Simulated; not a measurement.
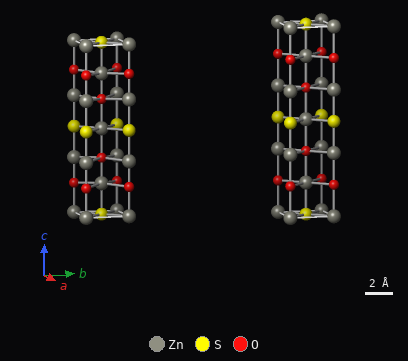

Two geometries of crystalline Zn₃SO₂ (a generated structure, set up in I4/mmm) (coarse preliminary run), drawn at one scale. One is the start of a relaxation, the other its converged end. A ball-and-stick model of the conventional cell (2 times the calculation's cell), seen slightly off an axis. Lengths and directions refer to the drawn axes.

The calculation used DFT PBE, scalar-relativistic, plane waves, PAW. Settings: plane-wave cutoff 420 eV; k-point mesh 8 × 8 × 8; occupations gaussian; smearing width 0.1 eV; no spin polarisation; cell and atoms relaxed; force threshold 0.04 eV/Å; at most 70 steps.

Q: Which geometry has the lower energy?

A: The left one is the relaxed one. The energy falls by 162 meV per atom in 4 accepted moves (6 points after the start). Largest force component: 1.2 eV/Å at the start, 0.0093 eV/Å at the end. The pressure goes from −12.38 to −0.01 GPa. The line search rejected the trial step at point 2 of the run. The SCF was repeated once at an unchanged geometry on a basis and grid sized afresh for the cell, which shifted the energy by 2.3 meV per atom at most. The largest moves relative to the cell, 0.18 Å, are those of Zn atoms. Largest moves by element: Zn 0.18 Å, O 0.06 Å. S stays in place. Cell: a = b 3.431 → 3.383 Å (−1.4 %), c 14.558 → 13.167 Å (−9.6 %). Volume −12.1 %. Some distances before and after: O–Zn 2.426 → 1.962 Å, O–Zn 2.426 → 2.251 Å, S–Zn 2.426 → 2.370 Å, S–Zn 2.426 → 2.392 Å. The space group stays I4/mmm (No. 139). Cost: 2.5 min on 1 thread of AMD EPYC (Zen 3), with other jobs on the host, peak memory 0.46 GiB.
